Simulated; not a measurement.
## W(110) / 6.0 Å vacuum / W(110) under bias

How does W(110) / 6.0 Å vacuum / W(110) conduct as the bias rises, and where does the voltage fall?

Program: an electronic-structure code. Level of theory: plane-wave DFT, PBE, PAW files; density and current solved under bias between two reservoirs (Landauer), atoms on ideal sites; PAW set soft_1, in the first sound run; inputs show where later runs differ. Results are calculated unless marked as measured.

### 1. The starting structure

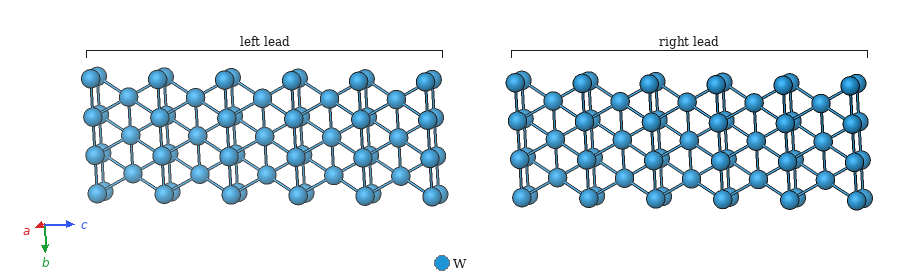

Start, viewed from the side, with the c axis across the page; tungsten blue. 1×3×1 cells are drawn. Some periodic images of atoms are drawn too.

The cell holds 22 atoms: 22 W. Cell: a = 2.741 Å, b = 2.741 Å, c = 64.757 Å, α = 90.0°, β = 90.0°, γ = 109.5°. It derives from W. Regions: left lead, 11 atoms (11 W); right lead, 11 atoms (11 W). Vacuum lies along c.

### 2. The bias sweep

The density is solved on a 7×7 mesh with one point along the slab's normal, since vacuum closes the cell; the transmission takes a finer 16×16 mesh, because tunnelling weighs small parts of the zone. The current is taken at 300 K, and the energy step of 0.036 eV resolves that Fermi function; the density is filled with the wider smearing of 0.1 eV, which the coarser mesh needs. The outer part of each lead acts as a reservoir.

File input.yaml:

```yaml
crystal:
  lattice:
    - [1.5824, -2.2378515411, 0.0]
    - [1.5824, 2.2378515411, 0.0]
    - [0.0, 0.0, 64.757030822]
  atoms:
    - { symbol: W, position: [0.0, 0.0, 0.1080963706] }
    - { symbol: W, position: [0.5, 0.5, 0.1426540319] }
    - { symbol: W, position: [0.0, 0.0, 0.1772116933] }
    - { symbol: W, position: [0.5, 0.5, 0.2117693546] }
    - { symbol: W, position: [0.0, 0.0, 0.246327016] }
    - { symbol: W, position: [0.5, 0.5, 0.2808846773] }
    - { symbol: W, position: [0.0, 0.0, 0.3154423387] }
    - { symbol: W, position: [0.5, 0.5, 0.35] }
    - { symbol: W, position: [0.0, 0.0, 0.3845576613] }
    - { symbol: W, position: [0.5, 0.5, 0.4191153227] }
    - { symbol: W, position: [0.0, 0.0, 0.453672984] }
    - { symbol: W, position: [0.0, 0.0, 0.546327016] }
    - { symbol: W, position: [0.5, 0.5, 0.5808846773] }
    - { symbol: W, position: [0.0, 0.0, 0.6154423387] }
    - { symbol: W, position: [0.5, 0.5, 0.65] }
    - { symbol: W, position: [0.0, 0.0, 0.6845576613] }
    - { symbol: W, position: [0.5, 0.5, 0.7191153227] }
    - { symbol: W, position: [0.0, 0.0, 0.753672984] }
    - { symbol: W, position: [0.5, 0.5, 0.7882306454] }
    - { symbol: W, position: [0.0, 0.0, 0.8227883067] }
    - { symbol: W, position: [0.5, 0.5, 0.8573459681] }
    - { symbol: W, position: [0.0, 0.0, 0.8919036294] }
kpoints:
  mp_grid: { grid: [7, 7, 1] }
hamiltonian:
  xc: pbe
  pseudopotentials: { kind: paw, paw: { folder: soft_1 } }
scf:
  occupations: { method: fermi_dirac, width: 0.1 }
  max_iter: 80
output:
  current_voltage:
    leads: [[4, 6], [15, 17]]
    bias: [0.3, 0.6, 1.0, 1.5, 2.0]
    kmesh: [16, 16]
    de: 0.036
    electrode_ends: [10, 11]
  write_potential: true
  write_density: true
  volumetric_format: npy
  elf: true
```

Started as:

```sh
> dft run input.yaml --threads 4 --pin off --max-ram 15360MiB --backend cpu --events-out ev --progress --plain --runs-dir out
```

Numbers of over 12 decimals in the logs are rounded to 6 here.

Output:

```text
Engine: dft, aarch64-unknown-linux-gnu
Pseudopotentials: kind: paw
Pseudopotential: W, paw, valence charge 14, recommended cutoff 420 eV (normal), soft_1/W.paw
Functional definition: PBE
  parameter kappa = 0.804
  parameter beta = 0.066725
  exchange = pbe_x(kappa = kappa, mu = beta*pi^2/3)
  correlation = pbe_c(beta = beta)
Crystal: 22 atoms, lattice volume = 458.632 Å³
Basis set: ecut = 420 eV, 9091 PW (Γ)
Bands: 185, of which v1, the nominal top of the filled ones, is band 154 counted from 1 (153 counted from 0)
Symmetry: 8 space group operations
Space group: Cmmm (ITA 65), of the structure as read, at distance tolerance 7.7e-5 Å
k-points: 16 of 49
Non-local potential: W, projectors of the file, l = 0: 3, l = 1: 2, l = 2: 2, l = 3: 1
PAW form: soft (Blöchl's): semilocal exchange-correlation on the pseudo side does not see the compensation charge
PAW one-centre angular grid: W, 590 points (default); XC on 64 Gauss nodes
Initial density: superposition of atomic densities (neutral atoms: chi_scale 0, normalization atom)
Initial wavefunctions: pseudopotential atomic-orbital guess
Functional: x = pbe(κ = 0.804, μ = 0.219515), c = pbe(β = 0.066725)
SCF iter   1: F=—  HF=-228490.621339 eV  |F-HF|=—  |Δ(HF+E_count)|=         —  Δρ=5.78e-2  dr2=1.29e2  ethr=3.10e-3  ⟨swp⟩=8.2  Hψ=13348  notcnv=0
preconditioner: auto → LDOS  [metal: Δε(μ)=0.001 eV  Ē_g=5.314 eV  σ=0.100 eV  W_gap=0.00  n_scr=120 (ndim 8)  ℏωp=19.9 eV  f_vac=0.197  D(μ)=16.02/eV (n_scr^D=102)  β→1.0]
SCF iter   2: F=—  HF=-228485.866643 eV  |F-HF|=—  |Δ(HF+E_count)|=    4.75e0  Δρ=2.84e-2  dr2=2.73e1  ethr=3.10e-3  ⟨swp⟩=4.1  Hψ=7161  notcnv=0  defer=37
SCF iter   3: F=—  HF=-228484.295630 eV  |F-HF|=—  |Δ(HF+E_count)|=    1.57e0  Δρ=7.05e-3  dr2=5.70e-1  ethr=3.10e-3  ⟨swp⟩=3.5  Hψ=5994  notcnv=0  defer=32
SCF iter   4: F=—  HF=-228484.181542 eV  |F-HF|=—  |Δ(HF+E_count)|=   1.14e-1  Δρ=2.46e-3  dr2=8.67e-2  ethr=1.85e-4  ⟨swp⟩=3.2  Hψ=6166  notcnv=0  defer=13
SCF iter   5: F=—  HF=-228484.174390 eV  |F-HF|=—  |Δ(HF+E_count)|=   7.15e-3  Δρ=8.58e-4  dr2=7.83e-3  ethr=2.82e-5  ⟨swp⟩=2.4  Hψ=4528  notcnv=0  defer=13
SCF iter   6: F=—  HF=-228484.174569 eV  |F-HF|=—  |Δ(HF+E_count)|=   1.78e-4  Δρ=2.34e-4  dr2=4.36e-4  ethr=2.54e-6  ⟨swp⟩=2.3  Hψ=4456  notcnv=0  defer=13
SCF iter   7: F=—  HF=-228484.174658 eV  |F-HF|=—  |Δ(HF+E_count)|=   8.90e-5  Δρ=9.03e-5  dr2=7.57e-5  ethr=1.41e-7  ⟨swp⟩=3.1  Hψ=5524  notcnv=0  defer=13
SCF iter   8: F=—  HF=-228484.174890 eV  |F-HF|=—  |Δ(HF+E_count)|=   2.33e-4  Δρ=2.64e-5  dr2=6.94e-6  ethr=2.46e-8  ⟨swp⟩=2.6  Hψ=4407  notcnv=0  defer=13
SCF iter   9: F=—  HF=-228484.174891 eV  |F-HF|=—  |Δ(HF+E_count)|=   1.06e-6  Δρ=9.90e-6  dr2=9.73e-7  ethr=2.25e-9  ⟨swp⟩=3.1  Hψ=5261  notcnv=0  defer=13
SCF iter  10: F=-228484.174892 eV  HF=-228484.174892 eV  |F-HF|=1.52e-8  |Δ(HF+E_count)|=   2.49e-7  Δρ=2.80e-6  dr2=6.44e-8  ethr=3.25e-11  ⟨swp⟩=13.4  Hψ=11916  notcnv=0
SCF 1 converged in 10 iterations: F = -228484.174892 eV  dr2 = 6.44e-8
  greatest PAW one-centre occupation: 0.999 electrons in one spin orbital (limit 2), on the W atom at site 14 (counted from 0), in its partial waves of l = 0
bias +0 V, iteration  1: dr2 9.43e-3 eV, mean Fermi level 15.9612 eV
bias +0 V, iteration  2: dr2 5.67e-4 eV, mean Fermi level 15.9638 eV
bias +0 V, iteration  3: dr2 1.10e-4 eV, mean Fermi level 15.9635 eV
bias +0 V, iteration  4: dr2 2.05e-6 eV, mean Fermi level 15.9637 eV
bias +0 V, iteration  5: dr2 1.98e-7 eV, mean Fermi level 15.9638 eV
bias +0 V, iteration  6: dr2 2.70e-8 eV, mean Fermi level 15.9639 eV
bias +0.3 V, iteration  1: dr2 9.28e1 eV, mean Fermi level 15.9585 eV
bias +0.3 V, iteration  2: dr2 9.46e0 eV, mean Fermi level 15.9657 eV
bias +0.3 V, iteration  3: dr2 5.85e-1 eV, mean Fermi level 15.9649 eV
bias +0.3 V, iteration  4: dr2 3.45e-3 eV, mean Fermi level 15.9651 eV
bias +0.3 V, iteration  5: dr2 4.90e-5 eV, mean Fermi level 15.9652 eV
bias +0.3 V, iteration  6: dr2 5.59e-6 eV, mean Fermi level 15.9653 eV
bias +0.3 V, iteration  7: dr2 2.16e-7 eV, mean Fermi level 15.9653 eV
bias +0.3 V, iteration  8: dr2 3.69e-8 eV, mean Fermi level 15.9653 eV
bias +0.6 V, iteration  1: dr2 5.21e-3 eV, mean Fermi level 15.9667 eV
bias +0.6 V, iteration  2: dr2 3.64e-4 eV, mean Fermi level 15.9666 eV
bias +0.6 V, iteration  3: dr2 5.96e-6 eV, mean Fermi level 15.9665 eV
bias +0.6 V, iteration  4: dr2 7.23e-7 eV, mean Fermi level 15.9665 eV
bias +0.6 V, iteration  5: dr2 2.01e-7 eV, mean Fermi level 15.9665 eV
bias +0.6 V, iteration  6: dr2 3.27e-8 eV, mean Fermi level 15.9665 eV
bias +1 V, iteration  1: dr2 1.67e-2 eV, mean Fermi level 15.9673 eV
bias +1 V, iteration  2: dr2 3.81e-4 eV, mean Fermi level 15.9677 eV
bias +1 V, iteration  3: dr2 7.10e-5 eV, mean Fermi level 15.9676 eV
bias +1 V, iteration  4: dr2 8.62e-6 eV, mean Fermi level 15.9675 eV
bias +1 V, iteration  5: dr2 1.07e-6 eV, mean Fermi level 15.9675 eV
bias +1 V, iteration  6: dr2 1.68e-7 eV, mean Fermi level 15.9675 eV
bias +1 V, iteration  7: dr2 4.09e-8 eV, mean Fermi level 15.9675 eV
bias +1.5 V, iteration  1: dr2 2.15e-2 eV, mean Fermi level 15.9701 eV
bias +1.5 V, iteration  2: dr2 3.46e-3 eV, mean Fermi level 15.9710 eV
bias +1.5 V, iteration  3: dr2 3.66e-4 eV, mean Fermi level 15.9709 eV
bias +1.5 V, iteration  4: dr2 1.64e-4 eV, mean Fermi level 15.9709 eV
bias +1.5 V, iteration  5: dr2 1.55e-5 eV, mean Fermi level 15.9709 eV
bias +1.5 V, iteration  6: dr2 4.32e-7 eV, mean Fermi level 15.9709 eV
bias +1.5 V, iteration  7: dr2 7.18e-8 eV, mean Fermi level 15.9709 eV
bias +2 V, iteration  1: dr2 2.82e-2 eV, mean Fermi level 15.9719 eV
bias +2 V, iteration  2: dr2 5.92e-3 eV, mean Fermi level 15.9720 eV
bias +2 V, iteration  3: dr2 7.76e-4 eV, mean Fermi level 15.9723 eV
bias +2 V, iteration  4: dr2 3.64e-5 eV, mean Fermi level 15.9724 eV
bias +2 V, iteration  5: dr2 3.52e-6 eV, mean Fermi level 15.9724 eV
bias +2 V, iteration  6: dr2 5.19e-7 eV, mean Fermi level 15.9724 eV
bias +2 V, iteration  7: dr2 1.80e-7 eV, mean Fermi level 15.9724 eV
bias +2 V, iteration  8: dr2 2.08e-8 eV, mean Fermi level 15.9724 eV
transmission: 236 of 2336 steps passed
transmission: 468 of 2336 steps passed
[...]
transmission: 2701 of 2701 steps passed
WARN: The output density's exchange-correlation potential varies sharply where the density is thin. Do not read a vacuum level from v_tot or v_xc, or from such a field of the output density. On a cell that repeats whose density bears no net charge and no dipole along the vacuum's axis use v_es (v_loc + v_h of the components); under efield.dipole_correction with no amplitude use v_es + v_field, which holds any externa [...]
SCF converged after 10 iterations
Free energy (F): -228484.174892 eV
Harris-Foulkes:  -228484.174892 eV  (|F-HF|=1.52e-8)
Internal energy: -228483.699188 eV  (E = F + TS)
E sigma→0 (E₀):  -228483.937040 eV
Entropy (-TS):   -0.475704 eV (-21.623 meV/atom)
Fermi energy:    15.960328 eV
--- Per-component energies (eV) ---
  E_band       = -3831.803797
  E_kinetic    = 9265.454828
  E_local      = -352528.219152  (includes V_loc(G=0)·N_el)
  E_nonlocal   = -557.694233
  E_hartree    = 174320.986739
  E_xc         = -5881.428177
  E_vxc        = -5078.768432  (∫ρ·V_xc dr)
  E_paw        = -188712.352654  (= ΣΔE_a)
  E_vpaw       = -3574.459787  (= ΣTr[D̂ρ^β])
  E_aug_tail   = 0.003245  (compensation charges beyond the density's cutoff)
  E_ewald      = 135609.550217
  E_smearing   = -0.475704  (= −TS)
  E_closure    = 0.000000  (closes the sum)
  Σ components = -228484.174892   (vs F -228484.174892, Δ=0.00e0)
--- Band table (eV; the first three rows and the last of 16) ---
  k-point 0: bands = [... 150 lower, 15.0291, 15.0291, 15.0572, 15.1534, 15.4688, 15.4689, 15.6839, 15.8272, ... 27 higher]
  k-point 1: bands = [... 150 lower, 15.1533, 15.1700, 15.2384, 15.2397, 15.4150, 15.4843, 15.5239, 15.6130, ... 27 higher]
  k-point 2: bands = [... 150 lower, 14.5893, 14.6339, 14.6339, 14.6725, 16.9844, 17.0919, 17.0923, 17.1754, ... 27 higher]
  k-point 15: bands = [... 150 lower, 16.6533, 16.6737, 16.8250, 16.8285, 16.9341, 16.9473, 17.3257, 17.3304, ... 27 higher]
--- Current–voltage curve ---
  leads      : [4, 6] from 7.00 to 29.38 and [15, 17] from 35.38 to 57.76 Å, reservoirs outside 21.24 and 43.52
  electrodes : end at 29.38 and 35.38 Å
  density    : 354 bands, filled at a thermal energy of 1.000e-1 eV; current at 300 K
  bias (V)   current (A)   every other point   every other energy   edges, levels   drop (V)   electrons moved   misfit (meV)   iterations
        +0      0.0000e0            0.0000e0             0.0000e0        0.0000e0     +0.000            0.00e0           47.2   6
      +0.3     9.9742e-7           1.1588e-6            9.9586e-7       1.1113e-8     +0.286           3.61e-3           52.8   8
      +0.6     1.5900e-6           1.8936e-6            1.5911e-6       4.1030e-9     +0.576           7.04e-3           58.8   6
        +1     1.7805e-6           2.0654e-6            1.7760e-6       6.1383e-8     +0.967           1.22e-2           67.9   7
      +1.5     2.1925e-6           2.2795e-6            2.1955e-6       6.7489e-8     +1.454           1.85e-2           80.1   7
        +2     2.9964e-6           3.0475e-6            2.9904e-6       3.5455e-8     +1.930           2.45e-2           86.7   8
  At 0 V the conductance is 6.2621e-6 S, 8.8418e13 S/m².
```

It took 30 min on 4 threads of Arm Neoverse V1, shared host; peak memory 5.8 GiB; 1.7 h of CPU time.

This step gave:

| Property | Result |
| --- | --- |
| free energy | -228484.1749 eV |
| energy at zero smearing | -228483.9370 eV |
| Fermi energy | 15.96 eV |
| conductance at 0 V | 8.84e13 S/m² |
| conductance at 0 V per cell | 0.08082 G₀ |
| current at 0.3 V | 9.97e-7 A |
| voltage drop at 0.3 V | 0.2860 V |
| current at 0.6 V | 1.59e-6 A |
| voltage drop at 0.6 V | 0.5755 V |
| current at 1 V | 1.78e-6 A |
| voltage drop at 1 V | 0.9667 V |
| current at 1.5 V | 2.19e-6 A |
| voltage drop at 1.5 V | 1.454 V |
| current at 2 V | 3.00e-6 A |
| voltage drop at 2 V | 1.930 V |
| cell area | 7.082 Å² |

Cell area 7.082 Å². The current through one cell, I by bias:

```tsv
bias (V)	current through one cell, I (μA)
0.000	0
0.300	0.997
0.600	1.59
1.000	1.78
1.500	2.19
2.000	3.00
```

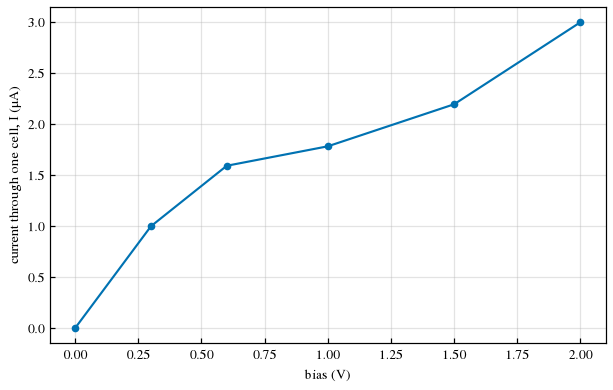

Current through one cell, I against bias.

Curves for up to five of the biases; the window between the two Fermi levels is ±V/2. Transmission per spin, zone mean against energy, zero at the mean Fermi level; read off at these points:

```tsv
energy (eV)	0 V	0.3 V	0.6 V	1.5 V	2 V
-1.20	-	-	-	-	0.0157
-1.00	-	-	-	0.0331	0.0183
-0.80	-	-	-	0.0242	0.0319
-0.68	-	-	-	0.0437	0.0326
-0.60	-	-	-	0.0269	0.0235
-0.40	-	0.0385	0.0186	0.0170	0.0180
-0.20	0.0597	0.0509	0.0434	0.00990	0.0110
-0.14	0.0652	0.0505	0.0384	0.00860	0.0115
-0.04	0.0643	0.0404	0.0531	0.00696	0.00841
0.00	0.0945	0.0373	0.0437	0.00733	0.00857
0.14	0.0718	0.0530	0.0212	0.0206	0.00731
0.20	0.0638	0.0443	0.0190	0.0232	0.00908
0.40	-	0.0330	0.0309	0.0170	0.0277
0.60	-	-	-	0.0147	0.0204
0.72	-	-	-	0.0295	0.0149
0.80	-	-	-	0.0216	0.0181
1.00	-	-	-	0.0181	0.0220
1.20	-	-	-	-	0.0131
```

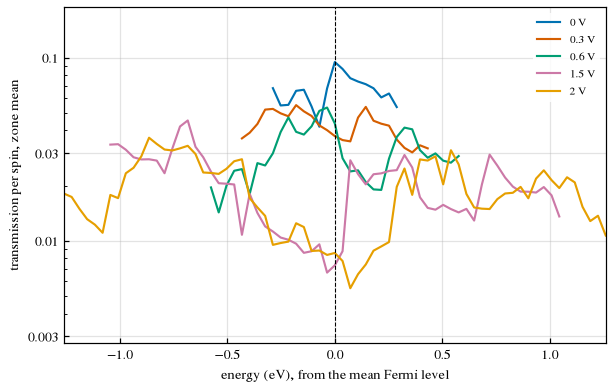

Transmission per spin, zone mean, plotted against energy.

Table of open channels of the leads at 0 V, zone mean by energy, zero at the Fermi level:

```tsv
energy (eV)	channels left	channels right
-0.288	0.672	0.672
-0.252	0.672	0.672
-0.216	0.672	0.672
-0.180	0.688	0.688
-0.144	0.688	0.688
-0.108	0.703	0.703
-0.072	0.742	0.742
-0.036	0.820	0.820
0.000	0.859	0.859
0.036	0.891	0.891
0.072	0.891	0.891
0.108	0.961	0.961
0.144	0.992	0.992
0.180	1.02	1.02
0.216	1.04	1.04
0.252	1.10	1.10
0.288	1.13	1.13
```

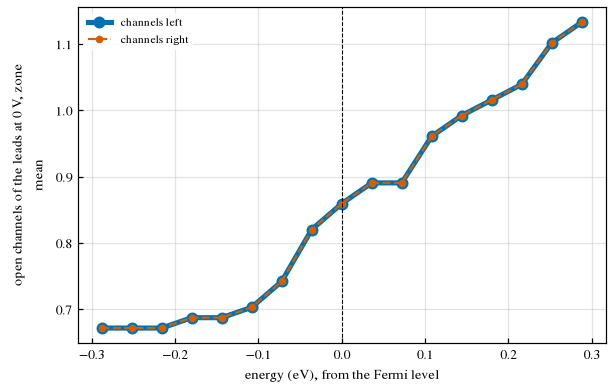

Open channels of the leads at 0 V, zone mean against energy.

Hartree potential energy less that at 0 V, planar mean against z:

```tsv
z (Å)	0.3 V (eV)	0.6 V (eV)	1 V (eV)	1.5 V (eV)	2 V (eV)
10	0.151	0.303	0.504	0.758	1.01
20	0.146	0.293	0.491	0.740	0.983
30	0.141	0.281	0.462	0.677	0.908
40	-0.144	-0.290	-0.484	-0.723	-0.959
50	-0.146	-0.294	-0.492	-0.738	-0.985
60	-0.135	-0.270	-0.450	-0.678	-0.906
```

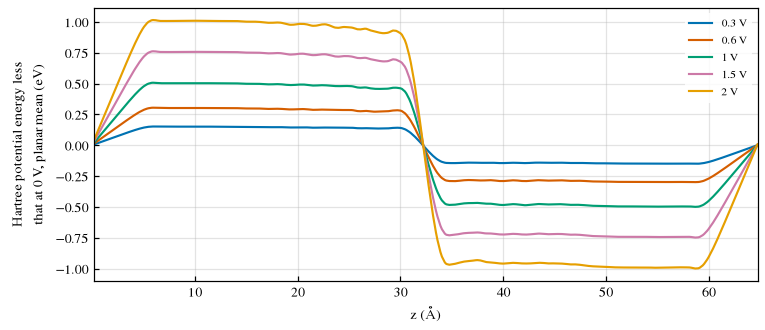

Hartree potential energy less that at 0 V, planar mean, plotted against z.

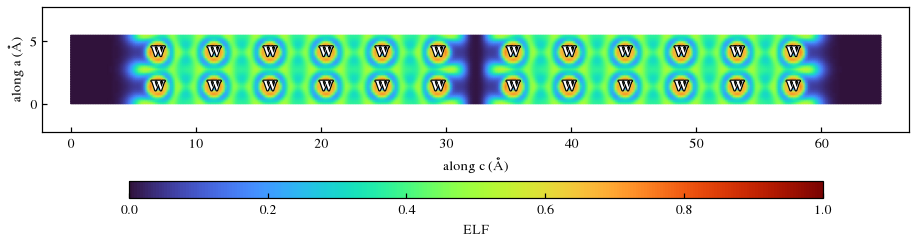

ELF in the ca plane at fractional y = 0.000, with atoms of W within 0.2 Å of it. It is the smooth field of the valence electrons, not physical close to the nuclei. The map starts off the cell's origin, so that atoms lie inside it.

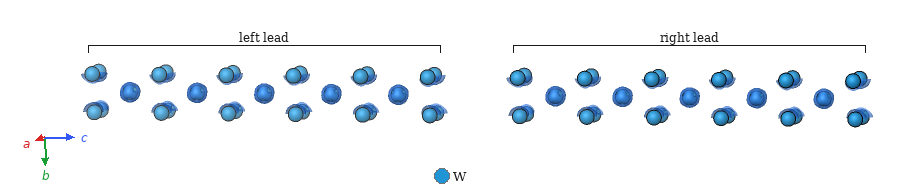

Surface of ELF = 0.67.

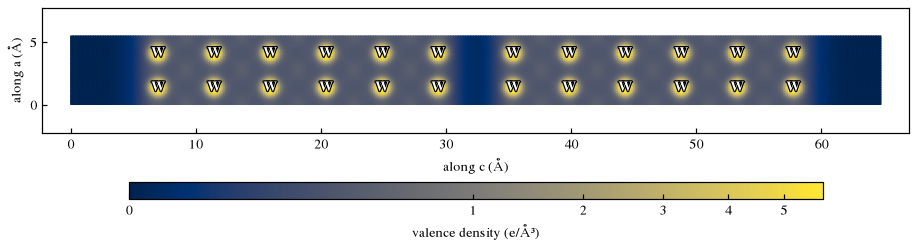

Valence density in the ca plane at fractional y = 0.000, with atoms of W within 0.2 Å of it. It is the smooth field of the valence electrons, not physical close to the nuclei. The map starts off the cell's origin, so that atoms lie inside it. The colour scale is stretched toward low values.

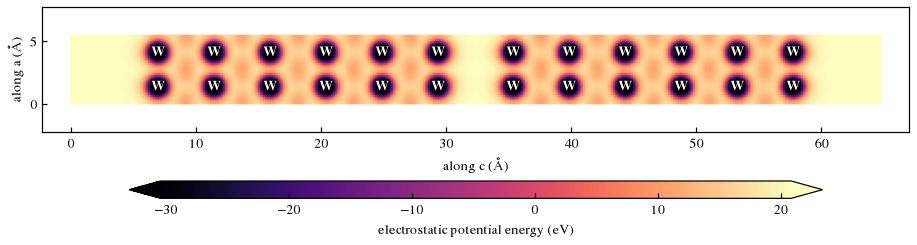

Electrostatic potential energy in the ca plane at fractional y = 0.000, with atoms of W within 0.2 Å of it. With pseudopotentials it is smooth inside the atoms' cores, unlike the true potential. The map starts off the cell's origin, so that atoms lie inside it.

The biased cycles converged, and the potential of a lead differs from one period to the next by at most 87 meV, more than the few hundredths of an eV wanted.

By hand: at 2 V the transmission averages 0.0194 per spin between −V/2 and V/2, so I ≈ G0 T V = 7.748×10⁻⁵ S × 0.0194 × 2 V = 3.0e-6 A, against 3.0e-6 A from the program's sum.

### 3. Differences of the sweep

This step: plane-wave DFT, PBE, PAW files; density and current solved under bias between two reservoirs (Landauer), differences of the sweep; PAW set soft_1.

dI/dV by differences against bias:

```tsv
bias (V)	dI/dV by differences (G0 a cell)
0.150	0.0429
0.450	0.0255
0.800	0.00615
1.250	0.0106
1.750	0.0208
```

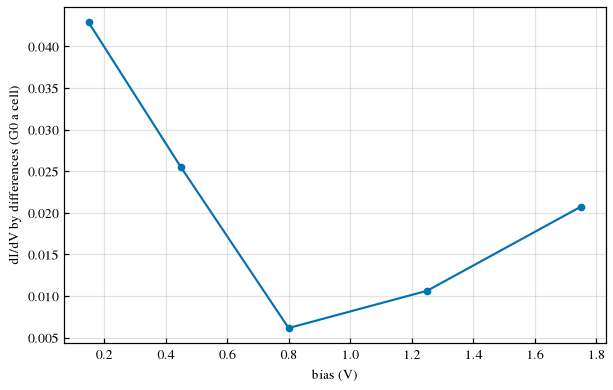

dI/dV by differences, plotted against bias.

[end of part 1 of 2]

[Logs are printed without paths, hosts, clocks, repeated set-up lines and the standing remarks that a program may print on its own settings, such as how far it seeks lower states.]

[Hosts, paths, dates, database ids (printed as entryN), source tags and the programs' standing remarks are cut or masked in the printed files.]
